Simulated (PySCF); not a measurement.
C$_{5}$H$_{7}$ClO (SMILES CC(C)(Cl)C=C=O)

```yaml
atoms:
  - { symbol: C, position_ang: [-0.0309, -1.2103, 0.6760] }
  - { symbol: C, position_ang: [-0.2409, 0.2302, 0.2354] }
  - { symbol: C, position_ang: [-1.4071, 0.3665, -0.7305] }
  - { symbol: Cl, position_ang: [-0.6786, 1.1920, 1.7356] }
  - { symbol: C, position_ang: [1.0029, 0.8327, -0.3402] }
  - { symbol: C, position_ang: [2.2010, 0.3795, -0.1433] }
  - { symbol: O, position_ang: [3.2754, -0.0417, -0.0149] }
  - { symbol: H, position_ang: [0.2315, -1.8210, -0.1862] }
  - { symbol: H, position_ang: [0.7707, -1.2766, 1.4082] }
  - { symbol: H, position_ang: [-0.9412, -1.6045, 1.1216] }
  - { symbol: H, position_ang: [-2.3128, -0.0368, -0.2847] }
  - { symbol: H, position_ang: [-1.5796, 1.4099, -0.9814] }
  - { symbol: H, position_ang: [-1.1883, -0.1836, -1.6436] }
  - { symbol: H, position_ang: [0.8971, 1.7633, -0.8740] }
```

Geometry: GFN2-xTB.

These are results of PBE0/pcSseg-1, SCF density, gas phase, non-relativistic (PySCF 2.14.0), not measurements.

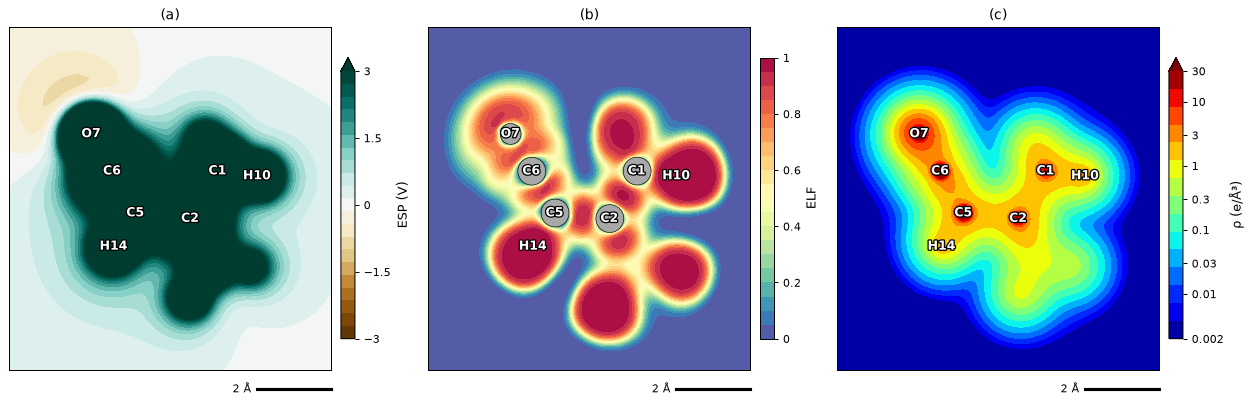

Figure 1. (a) molecular electrostatic potential; (b) ELF; (c) total electron density on the plane of atoms C6, C5 and H14. Grey discs cover the atomic cores in the ELF map.

**Interpret the plot.**

The section cuts through C, O and H sites.
C–O (1.16 Å): ρ at the midpoint is about 3.6 e/Å³; the ELF peaks at about 0.85 between the atoms: a short, multiple covalent bond.
C–C (1.30 Å): the density is about 2.3 e/Å³ at the midpoint; the ELF peaks at about 0.90 between the atoms: a short, multiple covalent bond.
C–H (1.08 Å): ρ is about 2 e/Å³ halfway; the ELF climbs to about 1 towards the hydrogen, as it does in any bond to H (an ordinary covalent bond to hydrogen).
C–C (1.50 Å): ρ is about 1.7 e/Å³ halfway; the ELF peaks at about 0.95 between the atoms (localised, covalent bonding).
The ELF also peaks beside O7, away from the bonds: lone-pair regions.
In this plane, outside the dense part of the molecule, the potential is most negative (−0.8 V) near O7.

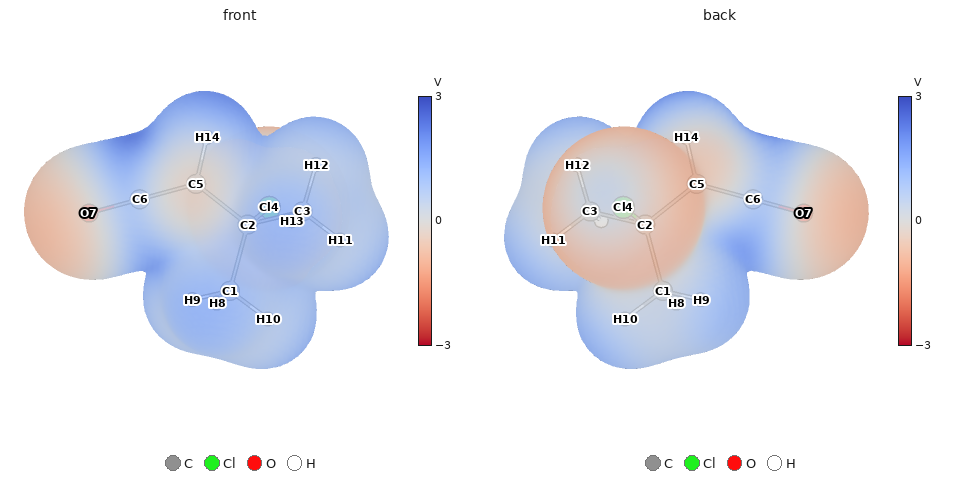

Figure 2. The electrostatic potential painted on the density surface at 0.004 e/bohr³, seen from the front and from behind; red is negative and blue positive.

**Where is the surface potential most negative and most positive?**

The most negative region (about −0.9 V) lies over Cl4 and O7, the most positive (about +2.0 V) over C6. Cl4 shows a σ-hole: about +0.2 V at the tip opposite its bond, against about −0.7 V on its flanks.

**What dipole moment does the calculation give?**

Its dipole moment is 2.27 D.

Time and hardware: the PBE0/pcSseg-1 NMR shielding run behind this (14 atoms in its input) needed 22 s of wall time on one thread of Arm Neoverse V2, with a peak memory of 0.73 GiB. The host was shared with other jobs.
